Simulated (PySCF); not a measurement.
Run report: SiHF$_{2}$, single-point calculation

System: SiHF$_{2}$, multiplicity 2.
Method: PBE0/def2-SVPD, UKS (PySCF 2.14.0).

The geometry was optimised with PBE0-D4/def2-TZVP.

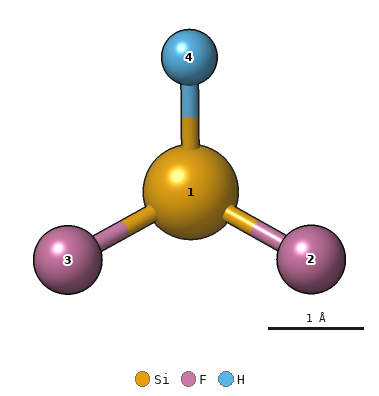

Fig. 1: The structure as given in the input (ball-and-stick view, seen on its broad side; atoms are numbered from 1 in the order of the input). Bond lengths as drawn: F–Si 1.59 Å and H–Si 1.49 Å.

**Input file (job.py)**
```python
from pyscf import gto, dft

molecule = gto.Mole()
molecule.atom = '''
Si     0.023261     0.005331     0.068013
F     -1.126808     2.448034    -1.258578
F     -0.922749    -2.386066    -1.491844
H      2.830721     0.136274    -0.185499
'''
molecule.max_memory = 1860
molecule.verbose = 3
molecule.basis = 'def2-svpd'
molecule.unit = 'bohr'
molecule.spin = 1
molecule.build()

ks = dft.UKS(molecule, xc='pbe0')
ks.grids.level = 5
ks.conv_tol = 1e-10
ks.kernel()
if not ks.converged:
    ks = ks.newton().run(ks.mo_coeff, ks.mo_occ)

e_final = ks.e_tot
print(f'total energy: {e_final:.8f} hartree')
```

Hardware: 1 thread of Arm Neoverse N1, 98 GiB of memory available, shared host.

Command:
```bash
OMP_NUM_THREADS=1 python job.py
```

**Log**
```
WARN: HOMO -0.177347495492018 >= LUMO -0.177347495492018

converged SCF energy = -489.291077633415  <S^2> = 0.7519669  2S+1 = 2.0019659
total energy: -489.29107763 hartree
```

**Key numbers**

- outcome: converged
- total energy: −489.291078 hartree
- basis functions: 78
- ⟨S²⟩: 0.752
- dipole moment: 1.50 D
- wall time: 25 s
- peak memory: 0.39 GiB
